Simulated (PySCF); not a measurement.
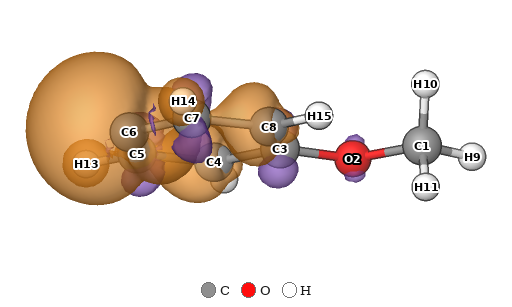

The picture shows: C₇H₇O (doublet). Isosurfaces of the spin density at +0.015 (orange) and −0.015 e/Å³ (purple), seen from one side.

Geometry: GFN2-xTB.

All numbers below come from PySCF 2.14.0, density-fitted response routines, UKS B3LYP, pcH-1 on C H O, non-relativistic, mean-field spin-orbit, GIAO.

```xyz
15

C    -2.2981   -0.1147   -0.8823
O    -1.0757   -0.8067   -0.9459
C    -0.0138   -0.3231   -0.2351
C     1.1642   -1.0655   -0.3424
C     2.3061   -0.6675    0.3378
C     2.2233    0.4637    1.0985
C     1.1019    1.2220    1.2354
C    -0.0477    0.8210    0.5538
H    -2.9861   -0.6755   -1.5133
H    -2.6909   -0.0822    0.1394
H    -2.2052    0.9056   -1.2687
H     1.1665   -1.9500   -0.9605
H     3.2160   -1.2418    0.2573
H     1.0794    2.1100    1.8484
H    -0.9444    1.4126    0.6556
```

**Where is the unpaired spin?**

The unpaired spin (1 electron) lies mostly on C6 (about 0.8), in electrons by Hirshfeld's partition.

The PySCF run behind this (15 atoms in its input) took 74 s of wall time on one thread of Arm Neoverse V1, with a peak memory of 0.97 GiB. The host was shared with other jobs, which can slow a run.
